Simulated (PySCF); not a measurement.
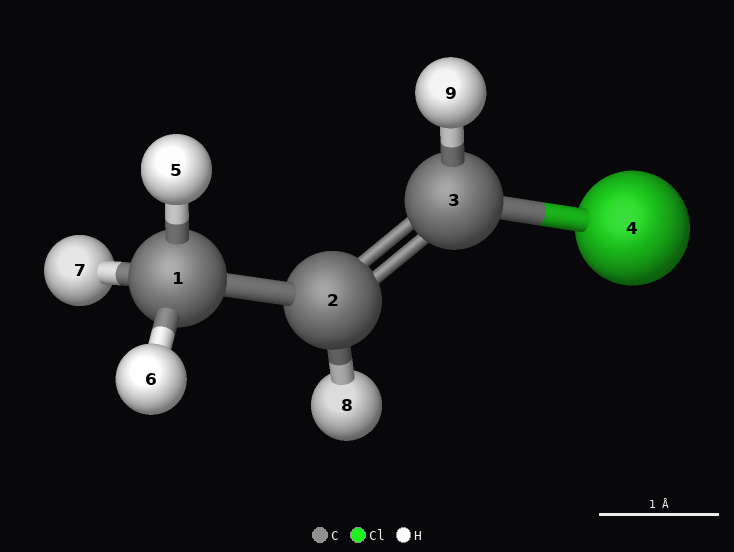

Orthographic view with a scale bar. The geometry was computed by an optimisation with PBE0-D3(BJ)/def2-SVP. No frequency run is at hand to confirm it as a minimum.

Give an XYZ file in the frame of the picture: x to the right, y up, z towards the viewer, origin at the mean of the atomic positions.

```xyz
9
C3H5Cl
C   -1.13  -0.17   0.38
C    0.18  -0.36  -0.31
C    1.21   0.49  -0.21
Cl   2.71   0.25  -1.02
H   -1.14   0.75   0.99
H   -1.35  -1.02   1.04
H   -1.95  -0.10  -0.34
H    0.30  -1.24  -0.95
H    1.18   1.40   0.40
```

Time and hardware: the PBE0-D3(BJ)/def2-SVP geometry optimisation behind this took 9.9 s of wall time on one thread of Arm Neoverse V2. Shared host.
